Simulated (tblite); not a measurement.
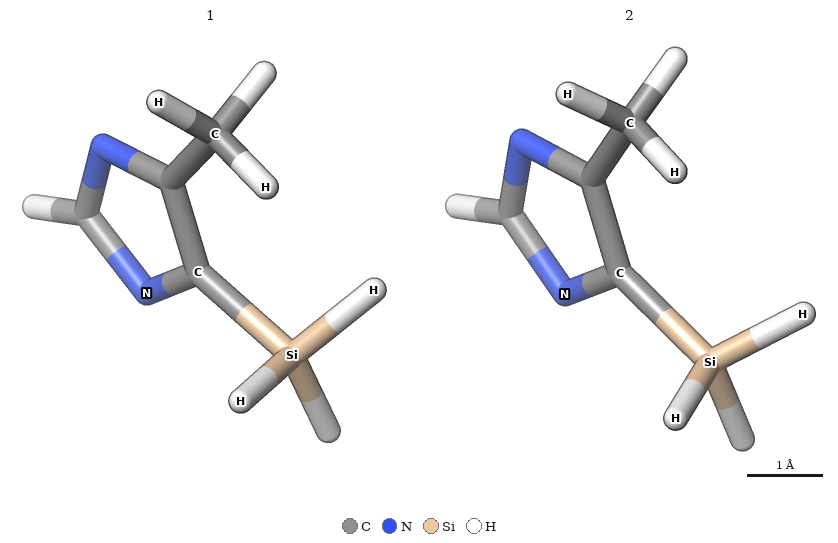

Two geometries of C4H7N2Si (charge −1), drawn at one scale. One is the start of a relaxation, the other its converged end. The picture is a stick view, seen from a free direction.

Computed with GFN2-xTB geometry optimisation, gas phase in tblite. 

> Which of the two is the end point?

Structure 2 is the relaxed one. After 40 geometry steps the energy has fallen by 0.555 eV. The atom that moves furthest after the best rigid fit is an H atom (0.36 Å). By element the largest moves are H 0.36 Å, C 0.17 Å, Si 0.10 Å, N 0.07 Å. Among the contacts that change: C–N 1.361 → 1.321 Å, C–H 1.128 → 1.094 Å, C–N 1.345 → 1.378 Å, C–N 1.326 → 1.350 Å. Among the angles between lasting bonds that change: C–Si–H 104.8° → 115.1°, N–C–N 108.1° → 116.3°, C–C–N 130.5° → 122.6°.

The GFN2-xTB geometry optimisation behind this (14 atoms in its input) took 0.45 s of wall time on one thread of Arm Neoverse N1, with a peak memory of 0.18 GiB. The host was shared, so the time is rough.
